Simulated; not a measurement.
# NaCdS (element-swapped structure): how the settings move a single-point run, part 2 of 2

How sensitive is a single-point run of NaCdS (element-swapped structure) to its settings? A reference run comes first, then four runs with altered input.

Reference level DFT r2SCAN, plane waves, PAW, scalar-relativistic, no spin polarisation. The steps go on from the part before.

## (4) Changed: n_extra_bands 16, dispersion d4

The input, input.yaml:

```yaml
crystal:
  lattice:
    - [4.40604, 0.0, 0.0]
    - [0.0, 4.40604, 0.0]
    - [0.0, 0.0, 7.140611]
  atoms:
    - { symbol: Cd, position: [0.25, 0.25, 0.65] }
    - { symbol: Cd, position: [0.75, 0.75, 0.35] }
    - { symbol: S, position: [0.25, 0.25, 0.21] }
    - { symbol: S, position: [0.75, 0.75, 0.79] }
    - { symbol: Na, position: [0.75, 0.25, 0.0] }
    - { symbol: Na, position: [0.25, 0.75, 0.0] }
  symmetry: { tolerance: 0.0003 }
kpoints:
  mp_grid: { grid: [4, 4, 3], shift: [0, 0, 0] }
magnetization:
  spin_polarized: false
scf:
  occupations: { method: cold, width: 0.054 }
  n_extra_bands: 16
hamiltonian:
  pseudopotentials: { kind: paw }
  xc: r2scan
  dispersion: d4
basis:
  ecutwfc: 500
output:
  forces: true
  stress: true
  eigenvalues: true
```

On the command line:

```
dft run input.yaml --threads 1 --pin off --max-ram 2560MiB --backend cpu --events-out ev --progress --plain --runs-dir out
```

Standard output, shortened:

```text
Warning: RAYON_NUM_THREADS=1 ignored (pool sized by the plan → 1); use --threads N
scf.n_extra_bands = 16 over 35 filled bands (N_el = 70.0): the run solves 51 bands
[...]
Pseudopotentials: kind: paw
Pseudopotential: Cd, paw, valence charge 20, recommended cutoff 500 eV (meta_gga), Cd.paw
Pseudopotential: S, paw, valence charge 6, recommended cutoff 500 eV (meta_gga), S.paw
Pseudopotential: Na, paw, valence charge 9, recommended cutoff 500 eV (meta_gga), Na.paw
Functional definition: r2SCAN
[...]
Crystal: 6 atoms, lattice volume = 138.622 Å³
Basis set: ecut = 500 eV, 3519 PW (Γ), exchange–correlation on 144×144×216 points (64 copies of the dense FFT grid, shifted against one another)
Bands: 51, of which v1, the nominal top of the filled ones, is band 35 counted from 1 (34 counted from 0)
Symmetry: 16 space group operations
[...]
SCF converged after 10 iterations
Stability not checked: this state was not tested for a lower state beside it, because cold or Methfessel-Paxton smearing, or corrected tetrahedra, fill the levels in a way that the test cannot read (fill_not_monotonic; see scf.lower_state_search)
Free energy (F): -21328.016492 eV
[...]
E sigma→0 (E₀):  -21328.015639 eV
Entropy (-TS):   -0.002560 eV (-0.427 meV/atom)
Fermi energy:    6.889691 eV
[...]
--- Forces (eV/Å), atoms counted from 1 ---
  atom   1  Cd     0.00000000     0.00000000    -0.37960618
  atom   2  Cd     0.00000000     0.00000000     0.37960618
  atom   3  S      0.00000000     0.00000000     1.37717379
  atom   4  S      0.00000000     0.00000000    -1.37717379
  atom   5  Na     0.00000000     0.00000000     0.00000000
  atom   6  Na     0.00000000     0.00000000    -0.00000000
[...]
--- Stress (GPa, compression-positive) ---
       -0.438698       0.000000       0.000000
        0.000000      -0.438698       0.000000
        0.000000       0.000000      -1.542802
  P = ⅓ Tr σ = -0.8067 GPa (-8.067 kbar)
--- Band table (eV; the first three rows and the last of 12) ---
[...]
```

Run time: 15 s. Hardware: 1 thread of Intel Xeon Platinum 8259CL at 2.50GHz (Skylake/Cascade Lake), shared host; peak memory 0.84 GiB.

The energy moves by -73.5 meV/atom, nearly all of it the dispersion term itself (-73.5 meV/atom); that offset belongs to the model and is no gain or loss of stability; the pressure goes from -0.3 to -0.8 GPa.

## (5) Changed: n_extra_bands 4, ecutwfc 350 eV

The input, input.yaml:

```yaml
crystal:
  lattice:
    - [4.40604, 0.0, 0.0]
    - [0.0, 4.40604, 0.0]
    - [0.0, 0.0, 7.140611]
  atoms:
    - { symbol: Cd, position: [0.25, 0.25, 0.65] }
    - { symbol: Cd, position: [0.75, 0.75, 0.35] }
    - { symbol: S, position: [0.25, 0.25, 0.21] }
    - { symbol: S, position: [0.75, 0.75, 0.79] }
    - { symbol: Na, position: [0.75, 0.25, 0.0] }
    - { symbol: Na, position: [0.25, 0.75, 0.0] }
  symmetry: { tolerance: 0.0003 }
kpoints:
  mp_grid: { grid: [4, 4, 3], shift: [0, 0, 0] }
magnetization:
  spin_polarized: false
scf:
  occupations: { method: cold, width: 0.054 }
  n_extra_bands: 4
hamiltonian:
  pseudopotentials: { kind: paw }
  xc: r2scan
basis:
  ecutwfc: "350 eV"
output:
  forces: true
  stress: true
  eigenvalues: true
  write_density: true
  write_potential: true
  elf: true
  volumetric_format: npy
```

On the command line:

```
dft run input.yaml --threads 1 --pin off --max-ram 2560MiB --backend cpu --events-out ev --progress --plain --runs-dir out
```

Standard output, shortened:

```text
Warning: basis.ecutwfc = 350 eV is below the records' recommended 500 eV, and the density's cutoff is lower with it unless basis.ecutrho_ratio is high enough to keep the records' density cutoff: compare with a run at a higher cutoff
Warning: RAYON_NUM_THREADS=1 ignored (pool sized by the plan → 1); use --threads N
scf.n_extra_bands = 4 over 35 filled bands (N_el = 70.0): the run solves 39 bands
[...]
Pseudopotentials: kind: paw
Pseudopotential: Cd, paw, valence charge 20, recommended cutoff 500 eV (meta_gga), Cd.paw
Pseudopotential: S, paw, valence charge 6, recommended cutoff 500 eV (meta_gga), S.paw
Pseudopotential: Na, paw, valence charge 9, recommended cutoff 500 eV (meta_gga), Na.paw
Functional definition: r2SCAN
[...]
Crystal: 6 atoms, lattice volume = 138.622 Å³
Basis set: ecut = 350 eV, 2069 PW (Γ), exchange–correlation on 108×108×180 points (64 copies of the dense FFT grid, shifted against one another)
[...]
SCF converged after 9 iterations
Stability not checked: this state was not tested for a lower state beside it, because cold or Methfessel-Paxton smearing, or corrected tetrahedra, fill the levels in a way that the test cannot read (fill_not_monotonic; see scf.lower_state_search)
Free energy (F): -21327.536329 eV
[...]
E sigma→0 (E₀):  -21327.535478 eV
Entropy (-TS):   -0.002554 eV (-0.426 meV/atom)
Fermi energy:    6.889787 eV
[...]
--- Forces (eV/Å), atoms counted from 1 ---
  atom   1  Cd     0.00000000     0.00000000    -0.38007820
  atom   2  Cd     0.00000000     0.00000000     0.38007820
  atom   3  S      0.00000000     0.00000000     1.38037728
  atom   4  S      0.00000000     0.00000000    -1.38037728
  atom   5  Na     0.00000000     0.00000000     0.00000000
  atom   6  Na     0.00000000     0.00000000     0.00000000
[...]
--- Stress (GPa, compression-positive) ---
        0.061502       0.000000       0.000000
        0.000000       0.061502       0.000000
        0.000000       0.000000      -1.031948
  P = ⅓ Tr σ = -0.3030 GPa (-3.030 kbar)
--- Band table (eV; the first three rows and the last of 12) ---
[...]
```

Run time: 9 s. Hardware: 1 thread of Intel Xeon Platinum 8259CL at 2.50GHz (Skylake/Cascade Lake), shared host; peak memory 0.62 GiB.

Changing the band count and cutoff moves the energy by +6.5 meV/atom. The lower cutoff gives the higher energy: the smaller basis describes the state less well. The log warns that the cutoff is under what these potentials recommend, so the shift is basis error. The variant is not converged in its settings.

## (6) Changed: ecutwfc 700 eV

The input, input.yaml:

```yaml
crystal:
  lattice:
    - [4.40604, 0.0, 0.0]
    - [0.0, 4.40604, 0.0]
    - [0.0, 0.0, 7.140611]
  atoms:
    - { symbol: Cd, position: [0.25, 0.25, 0.65] }
    - { symbol: Cd, position: [0.75, 0.75, 0.35] }
    - { symbol: S, position: [0.25, 0.25, 0.21] }
    - { symbol: S, position: [0.75, 0.75, 0.79] }
    - { symbol: Na, position: [0.75, 0.25, 0.0] }
    - { symbol: Na, position: [0.25, 0.75, 0.0] }
  symmetry: { tolerance: 0.0003 }
kpoints:
  mp_grid: { grid: [4, 4, 3], shift: [0, 0, 0] }
magnetization:
  spin_polarized: false
scf:
  occupations: { method: cold, width: 0.054 }
hamiltonian:
  pseudopotentials: { kind: paw }
  xc: r2scan
basis:
  ecutwfc: "700 eV"
output:
  forces: true
  stress: true
  eigenvalues: true
  write_density: true
  write_potential: true
  elf: true
  volumetric_format: npy
```

On the command line:

```
dft run input.yaml --threads 1 --pin off --max-ram 2560MiB --backend cpu --events-out ev --progress --plain --runs-dir out
```

Standard output, shortened:

```text
Warning: RAYON_NUM_THREADS=1 ignored (pool sized by the plan → 1); use --threads N
[...]
Pseudopotentials: kind: paw
Pseudopotential: Cd, paw, valence charge 20, recommended cutoff 500 eV (meta_gga), Cd.paw
Pseudopotential: S, paw, valence charge 6, recommended cutoff 500 eV (meta_gga), S.paw
Pseudopotential: Na, paw, valence charge 9, recommended cutoff 500 eV (meta_gga), Na.paw
Functional definition: r2SCAN
[...]
Crystal: 6 atoms, lattice volume = 138.622 Å³
Basis set: ecut = 700 eV, 5835 PW (Γ), exchange–correlation on 160×160×256 points (64 copies of the dense FFT grid, shifted against one another)
Bands: 42, of which v1, the nominal top of the filled ones, is band 35 counted from 1 (34 counted from 0)
Symmetry: 16 space group operations
Space group: P4/nmm (ITA 129), of the structure as read, at distance tolerance 1.6e-3 Å
k-points: 12 of 48
[...]
SCF converged after 9 iterations
Stability not checked: this state was not tested for a lower state beside it, because cold or Methfessel-Paxton smearing, or corrected tetrahedra, fill the levels in a way that the test cannot read (fill_not_monotonic; see scf.lower_state_search)
Free energy (F): -21327.583154 eV
[...]
E sigma→0 (E₀):  -21327.582303 eV
Entropy (-TS):   -0.002551 eV (-0.425 meV/atom)
Fermi energy:    6.889240 eV
[...]
--- Forces (eV/Å), atoms counted from 1 ---
  atom   1  Cd     0.00000000     0.00000000    -0.38036151
  atom   2  Cd     0.00000000     0.00000000     0.38036151
  atom   3  S      0.00000000     0.00000000     1.38166265
  atom   4  S      0.00000000     0.00000000    -1.38166265
  atom   5  Na     0.00000000     0.00000000     0.00000000
  atom   6  Na     0.00000000     0.00000000    -0.00000000
[...]
--- Stress (GPa, compression-positive) ---
        0.055665       0.000000       0.000000
        0.000000       0.055665       0.000000
        0.000000       0.000000      -1.038780
  P = ⅓ Tr σ = -0.3092 GPa (-3.092 kbar)
--- Band table (eV; the first three rows and the last of 12) ---
[...]
```

Run time: 25 s. Hardware: 1 thread of Intel Xeon Platinum 8259CL at 2.50GHz (Skylake/Cascade Lake), shared host; peak memory 1 GiB.

Changing the cutoff moves the energy by -1.3 meV/atom. More plane waves (700 against 500 eV) lower the energy, so the reference carries about that much basis error.

## (7) Side by side

This closing draws on all 2 parts.

| run | ending | energy change | pressure (GPa) | gap (eV) | force (eV/Å) | cycles | time |
| --- | --- | --- | --- | --- | --- | --- | --- |
| reference | converged | 0 | -0.3 | 0.00 | 1.38 | 10 | 15 s |
| 1: xc rpbe | converged | not comparable | 2.9 | 0.00 | 1.41 | 10 | 7 s |
| 2: n_extra_bands 16, dispersion d4 | converged | -73.5 meV/atom (offset of the dispersion model) | -0.8 | 0.00 | 1.38 | 10 | 15 s |
| 3: n_extra_bands 4, ecutwfc 350 eV | converged | +6.5 meV/atom | -0.3 | 0.00 | 1.38 | 9 | 9 s |
| 4: ecutwfc 700 eV | converged | -1.3 meV/atom | -0.3 | 0.00 | 1.38 | 9 | 25 s |

Times don't compare one to one where runs were asked for different outputs or read a saved state (see the inputs); cycles may leave out searches for a lower state.

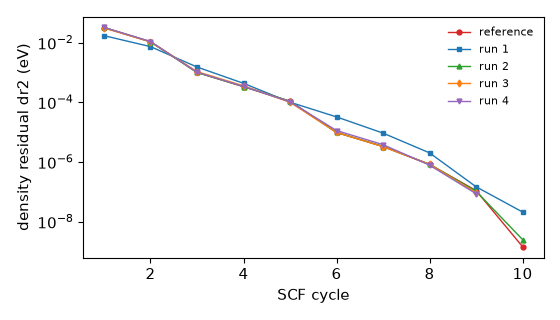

Residual by cycle in the longest SCF loop of each run; runs are numbered as in the table.

**Reading.** Of the converged runs whose energies compare with the reference's, «n_extra_bands 4, ecutwfc 350 eV» moves the energy most (+6.5 meV/atom). Run 3 ran under the cutoff that the potentials recommend, as the log warns, so basis error is mixed into its values.

The reference has limits of its own: its mesh is coarse for a cell with so small a gap or none; the structure is made up and not relaxed.
